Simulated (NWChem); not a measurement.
Single-point calculation, with input and output: CuCl

The run: single-point calculation of CuCl. Method and program: TPSS/cc-pVDZ, RKS (NWChem 7.3.0).

The run did not end well.

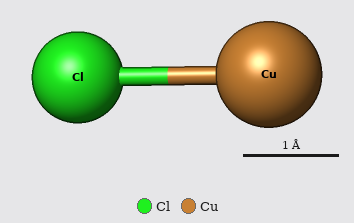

Figure 1. The structure (ball-and-stick view, seen at a tilt). Sticks mark near contacts. Bond lengths as drawn: Cl–Cu 2.08 Å.

### The input
```
start mol
memory total 2200 mb

geometry noautosym nocenter noautoz
Cl   -0.528910    4.343560    0.376650
Cu   -2.556170    4.347310    0.823820
end

basis spherical bse
* library cc-pVDZ
end

dft
xc xtpss03 ctpss03
mult 1
grid fine
convergence energy 1e-08
iterations 100
mulliken
noprint "final vectors analysis"
end

task dft energy
```

Machine: 1 thread of Intel Xeon @ 2.50GHz (Skylake/Cascade Lake), 16 GiB of memory available, shared host.

Launched with:
```bash
nwchem mol.nw > mol.out
```

### Log
```
Northwest Computational Chemistry Package (NWChem) 7.3.0
             --------------------------------------------------------

           Job information
           ---------------

    nwchem branch   = 7.3.0
    use scalapack   = T
    input           = mol.nw
    prefix          = mol.
    data base       = ./mol.db
    status          = startup
    nproc           =        1

           Memory information
           ------------------

    heap     =     72089600 doubles =      550.0 Mbytes
    stack    =     72089597 doubles =      550.0 Mbytes
    global   =    144179200 doubles =     1100.0 Mbytes (distinct from heap & stack)
    total    =    288358397 doubles =     2200.0 Mbytes
    verify   = yes
    hardfail = no

           Directory information
           ---------------------

  0 permanent = .
  0 scratch   = .

                                NWChem Input Module
                                -------------------

 Scaling coordinates for geometry "geometry" by  1.889725989
 (inverse scale =  0.529177249)

                             Geometry "geometry" -> ""
                             -------------------------

 Output coordinates in angstroms (scale by  1.889725989 to convert to a.u.)

  No.       Tag          Charge          X              Y              Z
 ---- ---------------- ---------- -------------- -------------- --------------
    1 Cl                  17.0000    -0.52891000     4.34356000     0.37665000
    2 Cu                  29.0000    -2.55617000     4.34731000     0.82382000

      Atomic Mass
      -----------

      Cl                34.968850
      Cu                62.929800

 Effective nuclear repulsion energy (a.u.)     125.6671113388

            Nuclear Dipole moment (a.u.)
            ----------------------------
        X                 Y               Z
 ---------------- ---------------- ----------------
  -157.0747800612   377.7798655893    57.2470378446

            XYZ format geometry
            -------------------
     2
 geometry
 Cl                   -0.52891000     4.34356000     0.37665000
 Cu                   -2.55617000     4.34731000     0.82382000

 ==============================================================================
                                internuclear distances
 ------------------------------------------------------------------------------
       center one      |      center two      | atomic units |  angstroms
 ------------------------------------------------------------------------------
    2 Cu               |   1 Cl               |     3.92306  |     2.07600
 ------------------------------------------------------------------------------
                         number of included internuclear distances:          1
 ==============================================================================

 Summary of "ao basis" -> "" (spherical)
 ------------------------------------------------------------------------------
       Tag                 Description            Shells   Functions and Types
 ---------------- ------------------------------  ------  ---------------------
 *                          cc-pVDZ                   on all atoms

                                 NWChem DFT Module
                                 -----------------

                      Basis "ao basis" -> "ao basis" (spherical)
                      -----
  [basis functions not shown]

 Summary of "ao basis" -> "ao basis" (spherical)
 ------------------------------------------------------------------------------
       Tag                 Description            Shells   Functions and Types
 ---------------- ------------------------------  ------  ---------------------
 Cl                         cc-pVDZ                  8       18   4s3p1d
 Cu                         cc-pVDZ                 15       43   6s5p3d1f

 Summary of "ao basis" -> "ao basis" (spherical)
 ------------------------------------------------------------------------------
       Tag                 Description            Shells   Functions and Types
 ---------------- ------------------------------  ------  ---------------------
 Cl                         cc-pVDZ                  8       18   4s3p1d
 Cu                         cc-pVDZ                 15       43   6s5p3d1f

  Caching 1-el integrals
  itol2e modified to match energy
  convergence criterion.
  tol_rho modified to match energy
  convergence criterion.

            General Information
            -------------------
          SCF calculation type: DFT
          Wavefunction type:  closed shell.
          No. of atoms     :     2
          No. of electrons :    46
           Alpha electrons :    23
            Beta electrons :    23
          Charge           :     0
          Spin multiplicity:     1
          Use of symmetry is: off; symmetry adaption is: off
          Maximum number of iterations: 100
          AO basis - number of functions:    61
                     number of shells:    23
          Convergence on energy requested:  1.00D-08
          Convergence on density requested:  1.00D-05
          Convergence on gradient requested:  5.00D-04

              XC Information
              --------------
                  TPSS metaGGA Exchange Functional  1.000
             TPSS03 metaGGA Correlation Functional  1.000

             Grid Information
             ----------------
          Grid used for XC integration:  fine
          Radial quadrature: Mura-Knowles
          Angular quadrature: Lebedev.
          Tag              B.-S. Rad. Rad. Pts. Rad. Cut. Ang. Pts.
          ---              ---------- --------- --------- ---------
          Cl                  1.00      123          10.0       770
          Cu                  1.35      140           8.0       974
          Grid pruning is: on
          Number of quadrature shells:   263
          Spatial weights used:  Erf1

          Convergence Information
          -----------------------
          Convergence aids based upon iterative change in
          total energy or number of iterations.
          Levelshifting, if invoked, occurs when the
          HOMO/LUMO gap drops below (HL_TOL):  1.00D-02
          DIIS, if invoked, will attempt to extrapolate
          using up to (NFOCK): 10 stored Fock matrices.

                    Damping( 0%)  Levelshifting(0.5)       DIIS
                  --------------- ------------------- ---------------
          dE  on:    start            ASAP                start
          dE off:    2 iters        100 iters           100 iters

      Screening Tolerance Information
      -------------------------------
          Density screening/tol_rho:  1.00D-11
          AO Gaussian exp screening on grid/accAOfunc:  18
          CD Gaussian exp screening on grid/accCDfunc:  20
          XC Gaussian exp screening on grid/accXCfunc:  20
          Schwarz screening/accCoul:  1.00D-09

      Superposition of Atomic Density Guess
      -------------------------------------

 Sum of atomic energies:       -2098.43407808

      Non-variational initial energy
      ------------------------------

 Total energy =   -2098.200778
 1-e energy   =   -3169.200394
 2-e energy   =     945.332505
 HOMO         =      -0.446102
 LUMO         =      -0.169908

   Time after variat. SCF:     45.8

     ---------------------------------------------
      Total Density - Mulliken Population Analysis
     ---------------------------------------------

    Atom       Charge   Shell Charges
 -----------   ------   -------------------------------------------------------
    1 Cl  17    17.43   2.00  2.01  0.95  0.97  6.00  3.13  2.36  0.01
    2 Cu  29    28.57   2.00  2.00  2.00  0.04  0.39  0.02  6.00  6.00  0.05  0.05  0.03  9.68  0.01  0.31  0.00
   Time prior to 1st pass:     45.8
```

### Outcome

- outcome: stopped at the time limit
- basis functions: 61
- wall time: 90 s
- peak memory: 0.15 GiB

### What went wrong

The run was cut off by its time limit, so the output is incomplete.
